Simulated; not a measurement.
# Molecular dynamics of BH$_{2}$ClO$_{2}$ (part 1 of 2)

BH$_{2}$ClO$_{2}$, computed with RKS PBE/6-31G*.

It belongs to a series of runs on one base structure; here: dynamics from the start. Figures and captions count atoms from 1; the log counts them from 0 in places.

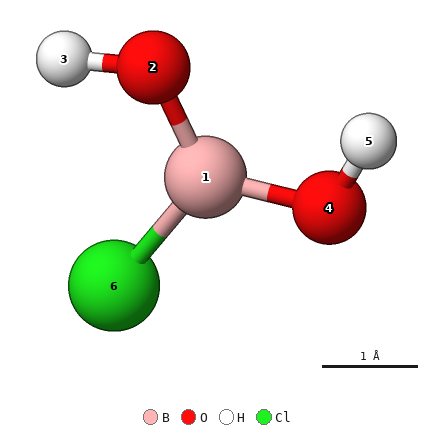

*The starting structure (ball-and-stick view, seen at a tilt; atoms are numbered from 1 in the order of the input).*

Bond lengths as drawn: B–Cl 1.79 Å, B–O 1.36 to 1.37 Å and H–O 0.98 Å.

## The input
```yaml
crystal:
  periodic: [false, false, false]
  atoms:
    - { symbol: B, position_ang: [-0.093075, -0.162017, -0.103761] }
    - { symbol: O, position_ang: [0.051202, -0.288038, 1.253393] }
    - { symbol: H, position_ang: [-0.791656, -0.133927, 1.720876] }
    - { symbol: O, position_ang: [0.964816, -0.337301, -0.945668] }
    - { symbol: H, position_ang: [1.765356, -0.550176, -0.424552] }
    - { symbol: Cl, position_ang: [-1.674942, 0.23816, -0.838088] }
basis:
  gaussian: { orbitals: "6-31G*" }
hamiltonian:
  xc: pbe
md:
  timestep: 0.5
  n_steps: 150
  ensemble: nvt_nose_hoover
  temperature: 100.0
  initial_velocities: maxwell_boltzmann
  seed: 237687
  nose_hoover: { tau: 50.0, chain_length: 5 }
  temperature_schedule:
    - { n_steps: 37, end_temperature: 100.0 }
    - { n_steps: 113, end_temperature: 25.0 }
```

Run as:
```bash
dft run input.yaml --threads 1 --pin off --max-ram 2048MiB --backend cpu --events-out ev --progress --plain --runs-dir out
```

## Output
```
Engine: dft, aarch64-unknown-linux-gnu
Functional definition: PBE
  parameter kappa = 0.804
  parameter beta = 0.06672455060314922
  exchange = pbe_x(kappa = kappa, mu = beta*pi^2/3)
  correlation = pbe_c(beta = beta)
730 factors; their error is unknown
mean field evaluation 1: about -17311.2479 eV, gradient 6.5e1 eV
mean field evaluation 2: about -17291.7268 eV, gradient 1.2e2 eV
mean field evaluation 4: about -17318.3279 eV, gradient 3.3e0 eV
mean field evaluation 8: about -17318.3166 eV, gradient 1.7e-1 eV
mean field evaluation 16: about -17318.3167 eV, gradient 3.8e-5 eV
mean field -17318.31666648 eV, -636.4363987166 hartree, gradient 3.8e-5 eV, S^2 0.000000; 0 other end points of the search recorded, 0 dependent functions left out
the calculation of the forces begins
reference -17318.31668830 eV, -636.4363995182 hartree; 20, 20 occupied and 48, 48 virtual orbitals, 730 factors
md step     0: t =     0.00 fs  T =   100.0 K (target 100.0 K)  F+E_penalty+E_count = -17318.31666648 eV  E_kin = 0.051704 eV  conserved = -17318.26496248 eV  (25 SCF iters)
these checks for a lower state are left out or cut short: starts, cluster_reference, orbital_swaps, neighbouring_geometries, increment
730 factors; their error is unknown
mean field -17318.31292472 eV, -636.4362612093 hartree, gradient 2.2e-5 eV, S^2 0.000000; 0 other end points of the search recorded, 0 dependent functions left out
the calculation of the forces begins
reference -17318.31294645 eV, -636.4362620079 hartree; 20, 20 occupied and 48, 48 virtual orbitals, 730 factors
md step     1: t =     0.50 fs  T =    92.9 K (target 100.0 K)  F+E_penalty+E_count = -17318.31292472 eV  E_kin = 0.048039 eV  conserved = -17318.26488579 eV  (29 SCF iters)
[... from here on the SCF iterations and repeated set-up lines of each step are left out, up to the last step ...]
md step     2: t =     1.00 fs  T =    74.8 K (target 100.0 K)  F+E_penalty+E_count = -17318.30328378 eV  E_kin = 0.038673 eV  conserved = -17318.26461176 eV  (29 SCF iters)
md step     3: t =     1.50 fs  T =    53.8 K (target 100.0 K)  F+E_penalty+E_count = -17318.29208077 eV  E_kin = 0.027815 eV  conserved = -17318.26426887 eV  (29 SCF iters)
md step     4: t =     2.00 fs  T =    39.8 K (target 100.0 K)  F+E_penalty+E_count = -17318.28461925 eV  E_kin = 0.020572 eV  conserved = -17318.26405378 eV  (30 SCF iters)
md step     5: t =     2.50 fs  T =    38.9 K (target 100.0 K)  F+E_penalty+E_count = -17318.28419583 eV  E_kin = 0.020109 eV  conserved = -17318.26409914 eV  (29 SCF iters)
md step     6: t =     3.00 fs  T =    49.9 K (target 100.0 K)  F+E_penalty+E_count = -17318.29012539 eV  E_kin = 0.025777 eV  conserved = -17318.26437019 eV  (28 SCF iters)
md step     7: t =     3.50 fs  T =    65.0 K (target 100.0 K)  F+E_penalty+E_count = -17318.29825202 eV  E_kin = 0.033595 eV  conserved = -17318.26469398 eV  (28 SCF iters)
md step     8: t =     4.00 fs  T =    74.8 K (target 100.0 K)  F+E_penalty+E_count = -17318.30353035 eV  E_kin = 0.038697 eV  conserved = -17318.26489007 eV  (28 SCF iters)
md step     9: t =     4.50 fs  T =    73.5 K (target 100.0 K)  F+E_penalty+E_count = -17318.30278434 eV  E_kin = 0.037987 eV  conserved = -17318.26487831 eV  (28 SCF iters)
md step    10: t =     5.00 fs  T =    60.8 K (target 100.0 K)  F+E_penalty+E_count = -17318.29601581 eV  E_kin = 0.031427 eV  conserved = -17318.26469324 eV  (28 SCF iters)
md step    11: t =     5.50 fs  T =    41.9 K (target 100.0 K)  F+E_penalty+E_count = -17318.28596201 eV  E_kin = 0.021653 eV  conserved = -17318.26443344 eV  (28 SCF iters)
md step    12: t =     6.00 fs  T =    24.3 K (target 100.0 K)  F+E_penalty+E_count = -17318.27660676 eV  E_kin = 0.012542 eV  conserved = -17318.26420418 eV  (28 SCF iters)
md step    13: t =     6.50 fs  T =    14.7 K (target 100.0 K)  F+E_penalty+E_count = -17318.27152301 eV  E_kin = 0.007590 eV  conserved = -17318.26408279 eV  (28 SCF iters)
md step    14: t =     7.00 fs  T =    16.8 K (target 100.0 K)  F+E_penalty+E_count = -17318.27261926 eV  E_kin = 0.008672 eV  conserved = -17318.26410635 eV  (22 SCF iters)
md step    15: t =     7.50 fs  T =    29.9 K (target 100.0 K)  F+E_penalty+E_count = -17318.27952714 eV  E_kin = 0.015434 eV  conserved = -17318.26426922 eV  (29 SCF iters)
md step    16: t =     8.00 fs  T =    49.1 K (target 100.0 K)  F+E_penalty+E_count = -17318.28969309 eV  E_kin = 0.025377 eV  conserved = -17318.26452287 eV  (28 SCF iters)
md step    17: t =     8.50 fs  T =    67.0 K (target 100.0 K)  F+E_penalty+E_count = -17318.29917421 eV  E_kin = 0.034650 eV  conserved = -17318.26477920 eV  (26 SCF iters)
md step    18: t =     9.00 fs  T =    76.3 K (target 100.0 K)  F+E_penalty+E_count = -17318.30405448 eV  E_kin = 0.039444 eV  conserved = -17318.26492810 eV  (29 SCF iters)
md step    19: t =     9.50 fs  T =    72.9 K (target 100.0 K)  F+E_penalty+E_count = -17318.30216388 eV  E_kin = 0.037668 eV  conserved = -17318.26488019 eV  (29 SCF iters)
md step    20: t =    10.00 fs  T =    58.5 K (target 100.0 K)  F+E_penalty+E_count = -17318.29440803 eV  E_kin = 0.030224 eV  conserved = -17318.26462906 eV  (29 SCF iters)
md step    21: t =    10.50 fs  T =    40.6 K (target 100.0 K)  F+E_penalty+E_count = -17318.28477698 eV  E_kin = 0.020979 eV  conserved = -17318.26429079 eV  (29 SCF iters)
md step    22: t =    11.00 fs  T =    29.0 K (target 100.0 K)  F+E_penalty+E_count = -17318.27850942 eV  E_kin = 0.014977 eV  conserved = -17318.26406123 eV  (29 SCF iters)
md step    23: t =    11.50 fs  T =    30.2 K (target 100.0 K)  F+E_penalty+E_count = -17318.27912473 eV  E_kin = 0.015599 eV  conserved = -17318.26408695 eV  (28 SCF iters)
md step    24: t =    12.00 fs  T =    43.5 K (target 100.0 K)  F+E_penalty+E_count = -17318.28623492 eV  E_kin = 0.022489 eV  conserved = -17318.26435126 eV  (28 SCF iters)
md step    25: t =    12.50 fs  T =    61.4 K (target 100.0 K)  F+E_penalty+E_count = -17318.29578311 eV  E_kin = 0.031765 eV  conserved = -17318.26468808 eV  (28 SCF iters)
md step    26: t =    13.00 fs  T =    74.2 K (target 100.0 K)  F+E_penalty+E_count = -17318.30251588 eV  E_kin = 0.038365 eV  conserved = -17318.26490870 eV  (28 SCF iters)
md step    27: t =    13.50 fs  T =    75.0 K (target 100.0 K)  F+E_penalty+E_count = -17318.30286199 eV  E_kin = 0.038800 eV  conserved = -17318.26491826 eV  (28 SCF iters)
md step    28: t =    14.00 fs  T =    63.2 K (target 100.0 K)  F+E_penalty+E_count = -17318.29646629 eV  E_kin = 0.032674 eV  conserved = -17318.26474086 eV  (28 SCF iters)
md step    29: t =    14.50 fs  T =    43.5 K (target 100.0 K)  F+E_penalty+E_count = -17318.28591753 eV  E_kin = 0.022468 eV  conserved = -17318.26447300 eV  (28 SCF iters)
md step    30: t =    15.00 fs  T =    23.5 K (target 100.0 K)  F+E_penalty+E_count = -17318.27530380 eV  E_kin = 0.012151 eV  conserved = -17318.26422413 eV  (28 SCF iters)
md step    31: t =    15.50 fs  T =    10.7 K (target 100.0 K)  F+E_penalty+E_count = -17318.26849535 eV  E_kin = 0.005514 eV  conserved = -17318.26407865 eV  (29 SCF iters)
md step    32: t =    16.00 fs  T =     9.3 K (target 100.0 K)  F+E_penalty+E_count = -17318.26778064 eV  E_kin = 0.004814 eV  conserved = -17318.26408040 eV  (22 SCF iters)
md step    33: t =    16.50 fs  T =    19.4 K (target 100.0 K)  F+E_penalty+E_count = -17318.27314043 eV  E_kin = 0.010050 eV  conserved = -17318.26422914 eV  (29 SCF iters)
md step    34: t =    17.00 fs  T =    36.7 K (target 100.0 K)  F+E_penalty+E_count = -17318.28224792 eV  E_kin = 0.018959 eV  conserved = -17318.26447932 eV  (28 SCF iters)
md step    35: t =    17.50 fs  T =    53.7 K (target 100.0 K)  F+E_penalty+E_count = -17318.29121367 eV  E_kin = 0.027747 eV  conserved = -17318.26474243 eV  (29 SCF iters)
md step    36: t =    18.00 fs  T =    62.8 K (target 100.0 K)  F+E_penalty+E_count = -17318.29600849 eV  E_kin = 0.032493 eV  conserved = -17318.26490371 eV  (26 SCF iters)
md step    37: t =    18.50 fs  T =    59.8 K (target 100.0 K)  F+E_penalty+E_count = -17318.29425987 eV  E_kin = 0.030905 eV  conserved = -17318.26486534 eV  (29 SCF iters)
md step    38: t =    19.00 fs  T =    45.9 K (target 99.7 K)  F+E_penalty+E_count = -17318.28671738 eV  E_kin = 0.023723 eV  conserved = -17318.26461259 eV  (29 SCF iters)
md step    39: t =    19.50 fs  T =    28.7 K (target 99.0 K)  F+E_penalty+E_count = -17318.27739048 eV  E_kin = 0.014827 eV  conserved = -17318.26426014 eV  (29 SCF iters)
md step    40: t =    20.00 fs  T =    18.3 K (target 98.3 K)  F+E_penalty+E_count = -17318.27173417 eV  E_kin = 0.009469 eV  conserved = -17318.26401276 eV  (30 SCF iters)
md step    41: t =    20.50 fs  T =    21.9 K (target 97.7 K)  F+E_penalty+E_count = -17318.27354323 eV  E_kin = 0.011306 eV  conserved = -17318.26403097 eV  (22 SCF iters)
md step    42: t =    21.00 fs  T =    38.9 K (target 97.0 K)  F+E_penalty+E_count = -17318.28255055 eV  E_kin = 0.020110 eV  conserved = -17318.26430533 eV  (29 SCF iters)
md step    43: t =    21.50 fs  T =    61.6 K (target 96.3 K)  F+E_penalty+E_count = -17318.29454698 eV  E_kin = 0.031870 eV  conserved = -17318.26466475 eV  (29 SCF iters)
md step    44: t =    22.00 fs  T =    79.6 K (target 95.7 K)  F+E_penalty+E_count = -17318.30391870 eV  E_kin = 0.041172 eV  conserved = -17318.26490875 eV  (29 SCF iters)
md step    45: t =    22.50 fs  T =    85.4 K (target 95.0 K)  F+E_penalty+E_count = -17318.30670089 eV  E_kin = 0.044136 eV  conserved = -17318.26493341 eV  (29 SCF iters)
md step    46: t =    23.00 fs  T =    77.5 K (target 94.4 K)  F+E_penalty+E_count = -17318.30226035 eV  E_kin = 0.040074 eV  conserved = -17318.26476052 eV  (28 SCF iters)
md step    47: t =    23.50 fs  T =    60.6 K (target 93.7 K)  F+E_penalty+E_count = -17318.29307575 eV  E_kin = 0.031338 eV  conserved = -17318.26448911 eV  (28 SCF iters)
md step    48: t =    24.00 fs  T =    42.4 K (target 93.0 K)  F+E_penalty+E_count = -17318.28326537 eV  E_kin = 0.021918 eV  conserved = -17318.26423263 eV  (28 SCF iters)
md step    49: t =    24.50 fs  T =    30.4 K (target 92.4 K)  F+E_penalty+E_count = -17318.27680961 eV  E_kin = 0.015713 eV  conserved = -17318.26407891 eV  (29 SCF iters)
md step    50: t =    25.00 fs  T =    29.2 K (target 91.7 K)  F+E_penalty+E_count = -17318.27612816 eV  E_kin = 0.015118 eV  conserved = -17318.26407428 eV  (28 SCF iters)
md step    51: t =    25.50 fs  T =    39.2 K (target 91.0 K)  F+E_penalty+E_count = -17318.28130749 eV  E_kin = 0.020248 eV  conserved = -17318.26422006 eV  (29 SCF iters)
md step    52: t =    26.00 fs  T =    55.9 K (target 90.4 K)  F+E_penalty+E_count = -17318.29006867 eV  E_kin = 0.028895 eV  conserved = -17318.26447139 eV  (29 SCF iters)
md step    53: t =    26.50 fs  T =    72.0 K (target 89.7 K)  F+E_penalty+E_count = -17318.29849763 eV  E_kin = 0.037245 eV  conserved = -17318.26473882 eV  (29 SCF iters)
md step    54: t =    27.00 fs  T =    79.9 K (target 89.0 K)  F+E_penalty+E_count = -17318.30248361 eV  E_kin = 0.041292 eV  conserved = -17318.26490413 eV  (29 SCF iters)
md step    55: t =    27.50 fs  T =    74.8 K (target 88.4 K)  F+E_penalty+E_count = -17318.29957422 eV  E_kin = 0.038656 eV  conserved = -17318.26486382 eV  (26 SCF iters)
md step    56: t =    28.00 fs  T =    58.2 K (target 87.7 K)  F+E_penalty+E_count = -17318.29053296 eV  E_kin = 0.030081 eV  conserved = -17318.26459851 eV  (29 SCF iters)
md step    57: t =    28.50 fs  T =    37.9 K (target 87.1 K)  F+E_penalty+E_count = -17318.27955093 eV  E_kin = 0.019622 eV  conserved = -17318.26422419 eV  (29 SCF iters)
md step    58: t =    29.00 fs  T =    24.9 K (target 86.4 K)  F+E_penalty+E_count = -17318.27241307 eV  E_kin = 0.012852 eV  conserved = -17318.26395458 eV  (29 SCF iters)
md step    59: t =    29.50 fs  T =    26.6 K (target 85.7 K)  F+E_penalty+E_count = -17318.27325825 eV  E_kin = 0.013774 eV  conserved = -17318.26396099 eV  (29 SCF iters)
md step    60: t =    30.00 fs  T =    43.3 K (target 85.1 K)  F+E_penalty+E_count = -17318.28201159 eV  E_kin = 0.022367 eV  conserved = -17318.26423824 eV  (29 SCF iters)
md step    61: t =    30.50 fs  T =    66.9 K (target 84.4 K)  F+E_penalty+E_count = -17318.29443001 eV  E_kin = 0.034599 eV  conserved = -17318.26461079 eV  (29 SCF iters)
md step    62: t =    31.00 fs  T =    86.8 K (target 83.7 K)  F+E_penalty+E_count = -17318.30469498 eV  E_kin = 0.044867 eV  conserved = -17318.26487024 eV  (28 SCF iters)
md step    63: t =    31.50 fs  T =    94.8 K (target 83.1 K)  F+E_penalty+E_count = -17318.30858507 eV  E_kin = 0.049032 eV  conserved = -17318.26490676 eV  (28 SCF iters)
md step    64: t =    32.00 fs  T =    89.3 K (target 82.4 K)  F+E_penalty+E_count = -17318.30525747 eV  E_kin = 0.046188 eV  conserved = -17318.26473984 eV  (28 SCF iters)
md step    65: t =    32.50 fs  T =    74.6 K (target 81.7 K)  F+E_penalty+E_count = -17318.29707425 eV  E_kin = 0.038557 eV  conserved = -17318.26446895 eV  (28 SCF iters)
md step    66: t =    33.00 fs  T =    58.2 K (target 81.1 K)  F+E_penalty+E_count = -17318.28813029 eV  E_kin = 0.030103 eV  conserved = -17318.26420955 eV  (28 SCF iters)
md step    67: t =    33.50 fs  T =    47.9 K (target 80.4 K)  F+E_penalty+E_count = -17318.28244701 eV  E_kin = 0.024763 eV  conserved = -17318.26405197 eV  (28 SCF iters)
md step    68: t =    34.00 fs  T =    48.4 K (target 79.8 K)  F+E_penalty+E_count = -17318.28250549 eV  E_kin = 0.024999 eV  conserved = -17318.26404549 eV  (28 SCF iters)
md step    69: t =    34.50 fs  T =    59.9 K (target 79.1 K)  F+E_penalty+E_count = -17318.28842195 eV  E_kin = 0.030962 eV  conserved = -17318.26419441 eV  (28 SCF iters)
md step    70: t =    35.00 fs  T =    78.1 K (target 78.4 K)  F+E_penalty+E_count = -17318.29786462 eV  E_kin = 0.040396 eV  conserved = -17318.26445592 eV  (28 SCF iters)
md step    71: t =    35.50 fs  T =    95.4 K (target 77.8 K)  F+E_penalty+E_count = -17318.30674932 eV  E_kin = 0.049314 eV  conserved = -17318.26474042 eV  (28 SCF iters)
md step    72: t =    36.00 fs  T =   103.3 K (target 77.1 K)  F+E_penalty+E_count = -17318.31068416 eV  E_kin = 0.053428 eV  conserved = -17318.26492527 eV  (29 SCF iters)
md step    73: t =    36.50 fs  T =    96.8 K (target 76.4 K)  F+E_penalty+E_count = -17318.30689956 eV  E_kin = 0.050035 eV  conserved = -17318.26489795 eV  (29 SCF iters)
md step    74: t =    37.00 fs  T =    76.7 K (target 75.8 K)  F+E_penalty+E_count = -17318.29595116 eV  E_kin = 0.039670 eV  conserved = -17318.26462883 eV  (26 SCF iters)
md step    75: t =    37.50 fs  T =    51.1 K (target 75.1 K)  F+E_penalty+E_count = -17318.28208902 eV  E_kin = 0.026440 eV  conserved = -17318.26423000 eV  (29 SCF iters)
md step    76: t =    38.00 fs  T =    31.5 K (target 74.4 K)  F+E_penalty+E_count = -17318.27147838 eV  E_kin = 0.016288 eV  conserved = -17318.26392379 eV  (29 SCF iters)
md step    77: t =    38.50 fs  T =    26.6 K (target 73.8 K)  F+E_penalty+E_count = -17318.26882510 eV  E_kin = 0.013769 eV  conserved = -17318.26389890 eV  (29 SCF iters)
md step    78: t =    39.00 fs  T =    37.4 K (target 73.1 K)  F+E_penalty+E_count = -17318.27454330 eV  E_kin = 0.019346 eV  conserved = -17318.26416367 eV  (28 SCF iters)
md step    79: t =    39.50 fs  T =    56.5 K (target 72.5 K)  F+E_penalty+E_count = -17318.28459089 eV  E_kin = 0.029198 eV  conserved = -17318.26454275 eV  (28 SCF iters)
md step    80: t =    40.00 fs  T =    72.8 K (target 71.8 K)  F+E_penalty+E_count = -17318.29304908 eV  E_kin = 0.037636 eV  conserved = -17318.26481697 eV  (28 SCF iters)
md step    81: t =    40.50 fs  T =    77.9 K (target 71.1 K)  F+E_penalty+E_count = -17318.29545156 eV  E_kin = 0.040290 eV  conserved = -17318.26486420 eV  (28 SCF iters)
md step    82: t =    41.00 fs  T =    69.7 K (target 70.5 K)  F+E_penalty+E_count = -17318.29075784 eV  E_kin = 0.036056 eV  conserved = -17318.26469726 eV  (28 SCF iters)
md step    83: t =    41.50 fs  T =    52.4 K (target 69.8 K)  F+E_penalty+E_count = -17318.28129478 eV  E_kin = 0.027118 eV  conserved = -17318.26441576 eV  (28 SCF iters)
md step    84: t =    42.00 fs  T =    34.0 K (target 69.1 K)  F+E_penalty+E_count = -17318.27129450 eV  E_kin = 0.017568 eV  conserved = -17318.26413969 eV  (28 SCF iters)
md step    85: t =    42.50 fs  T =    22.4 K (target 68.5 K)  F+E_penalty+E_count = -17318.26502394 eV  E_kin = 0.011587 eV  conserved = -17318.26396538 eV  (28 SCF iters)
md step    86: t =    43.00 fs  T =    23.0 K (target 67.8 K)  F+E_penalty+E_count = -17318.26522391 eV  E_kin = 0.011899 eV  conserved = -17318.26394774 eV  (29 SCF iters)
md step    87: t =    43.50 fs  T =    36.4 K (target 67.1 K)  F+E_penalty+E_count = -17318.27219050 eV  E_kin = 0.018844 eV  conserved = -17318.26409575 eV  (30 SCF iters)
md step    88: t =    44.00 fs  T =    58.4 K (target 66.5 K)  F+E_penalty+E_count = -17318.28361130 eV  E_kin = 0.030196 eV  conserved = -17318.26436984 eV  (29 SCF iters)
md step    89: t =    44.50 fs  T =    80.8 K (target 65.8 K)  F+E_penalty+E_count = -17318.29520553 eV  E_kin = 0.041781 eV  conserved = -17318.26468103 eV  (28 SCF iters)
md step    90: t =    45.00 fs  T =    94.6 K (target 65.2 K)  F+E_penalty+E_count = -17318.30216171 eV  E_kin = 0.048896 eV  conserved = -17318.26490184 eV  (30 SCF iters)
md step    91: t =    45.50 fs  T =    93.4 K (target 64.5 K)  F+E_penalty+E_count = -17318.30114976 eV  E_kin = 0.048283 eV  conserved = -17318.26490769 eV  (29 SCF iters)
md step    92: t =    46.00 fs  T =    77.3 K (target 63.8 K)  F+E_penalty+E_count = -17318.29221812 eV  E_kin = 0.039971 eV  conserved = -17318.26465243 eV  (29 SCF iters)
md step    93: t =    46.50 fs  T =    53.9 K (target 63.2 K)  F+E_penalty+E_count = -17318.27941452 eV  E_kin = 0.027862 eV  conserved = -17318.26423825 eV  (26 SCF iters)
md step    94: t =    47.00 fs  T =    35.1 K (target 62.5 K)  F+E_penalty+E_count = -17318.26914706 eV  E_kin = 0.018127 eV  conserved = -17318.26389650 eV  (29 SCF iters)
md step    95: t =    47.50 fs  T =    30.6 K (target 61.8 K)  F+E_penalty+E_count = -17318.26666512 eV  E_kin = 0.015842 eV  conserved = -17318.26384190 eV  (29 SCF iters)
md step    96: t =    48.00 fs  T =    42.4 K (target 61.2 K)  F+E_penalty+E_count = -17318.27283766 eV  E_kin = 0.021913 eV  conserved = -17318.26410496 eV  (28 SCF iters)
md step    97: t =    48.50 fs  T =    63.0 K (target 60.5 K)  F+E_penalty+E_count = -17318.28365529 eV  E_kin = 0.032560 eV  conserved = -17318.26450981 eV  (29 SCF iters)
md step    98: t =    49.00 fs  T =    80.7 K (target 59.8 K)  F+E_penalty+E_count = -17318.29280546 eV  E_kin = 0.041723 eV  conserved = -17318.26481736 eV  (29 SCF iters)
md step    99: t =    49.50 fs  T =    86.1 K (target 59.2 K)  F+E_penalty+E_count = -17318.29529143 eV  E_kin = 0.044512 eV  conserved = -17318.26488432 eV  (29 SCF iters)
md step   100: t =    50.00 fs  T =    76.4 K (target 58.5 K)  F+E_penalty+E_count = -17318.28973270 eV  E_kin = 0.039481 eV  conserved = -17318.26471398 eV  (28 SCF iters)
md step   101: t =    50.50 fs  T =    55.7 K (target 57.9 K)  F+E_penalty+E_count = -17318.27847072 eV  E_kin = 0.028815 eV  conserved = -17318.26440853 eV  (28 SCF iters)
md step   102: t =    51.00 fs  T =    32.8 K (target 57.2 K)  F+E_penalty+E_count = -17318.26608400 eV  E_kin = 0.016934 eV  conserved = -17318.26409685 eV  (28 SCF iters)
md step   103: t =    51.50 fs  T =    16.6 K (target 56.5 K)  F+E_penalty+E_count = -17318.25738570 eV  E_kin = 0.008557 eV  conserved = -17318.26388550 eV  (29 SCF iters)
md step   104: t =    52.00 fs  T =    13.5 K (target 55.9 K)  F+E_penalty+E_count = -17318.25569967 eV  E_kin = 0.006986 eV  conserved = -17318.26383857 eV  (22 SCF iters)
md step   105: t =    52.50 fs  T =    25.2 K (target 55.2 K)  F+E_penalty+E_count = -17318.26178854 eV  E_kin = 0.013030 eV  conserved = -17318.26397285 eV  (29 SCF iters)
md step   106: t =    53.00 fs  T =    47.8 K (target 54.5 K)  F+E_penalty+E_count = -17318.27356023 eV  E_kin = 0.024691 eV  conserved = -17318.26425431 eV  (29 SCF iters)
md step   107: t =    53.50 fs  T =    72.9 K (target 53.9 K)  F+E_penalty+E_count = -17318.28662045 eV  E_kin = 0.037695 eV  conserved = -17318.26459440 eV  (29 SCF iters)
md step   108: t =    54.00 fs  T =    90.7 K (target 53.2 K)  F+E_penalty+E_count = -17318.29570847 eV  E_kin = 0.046902 eV  conserved = -17318.26485727 eV  (29 SCF iters)
md step   109: t =    54.50 fs  T =    93.7 K (target 52.5 K)  F+E_penalty+E_count = -17318.29684973 eV  E_kin = 0.048426 eV  conserved = -17318.26489944 eV  (29 SCF iters)
```

Time and hardware: the PBE/6-31G* dynamics run behind this (6 atoms in its input) took 3.3 min of wall time on one thread of Arm Neoverse V2, with a peak memory of 0.1 GiB. The host was shared, so the time is rough. The program was a development build.
